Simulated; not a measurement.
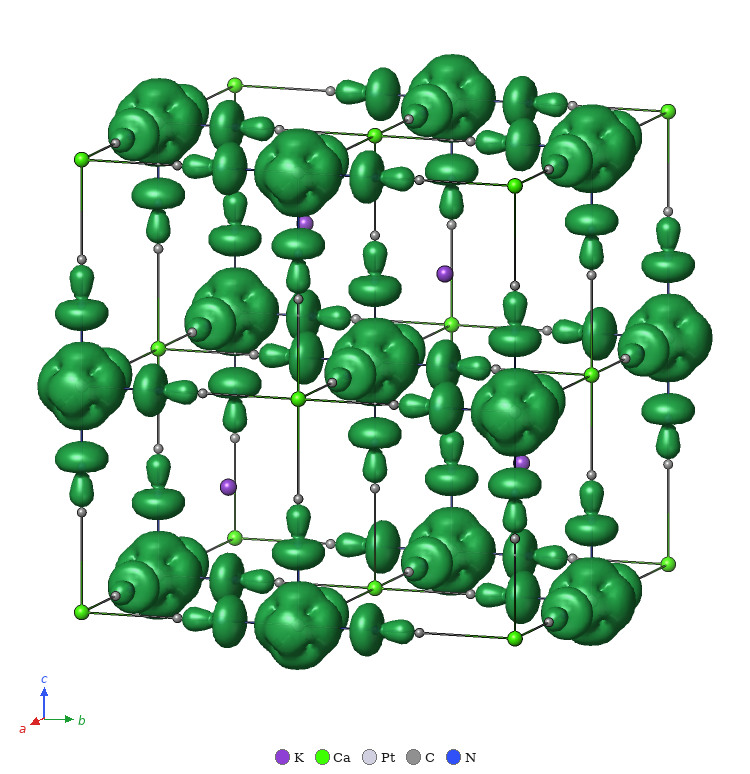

KCaPtC6N6. Isosurfaces of the spin density (up minus down) at +0.02 (green) and −0.02 e/Å³ (red), seen slightly off an axis. Sticks mark near contacts.

Space group F-43m; a structure generated by program, which may or may not match a known phase; spin-polarised.

Computed with an electronic-structure code, DFT PBE, scalar-relativistic, plane waves, PAW.

Core electrons are frozen (PAW), and the valence fields are smoothed inside the atomic spheres.

KCaPtC6N6, 60 atoms, a = 11.65 Å, b = 11.65 Å, c = 11.65 Å, α = 90.00°, β = 90.00°, γ = 90.00°.

### Which atoms carry the moments, and with what signs?

The largest spin moments sit on Pt: +0.5 μB (×4) in one cell of 60 atoms: parallel main moments, as the calculation's own cell holds one site of this kind. The cell of the calculation (15 atoms) carries 1.0 μB of net spin moment. Only one sign reaches the isovalue.

The PBE cell relaxation behind this (15 atoms in its input) took 4.7 min on one thread of Intel Xeon Platinum 8559C (Emerald Rapids), with a peak memory of 1.1 GiB. The host was shared, and the program was a development build.
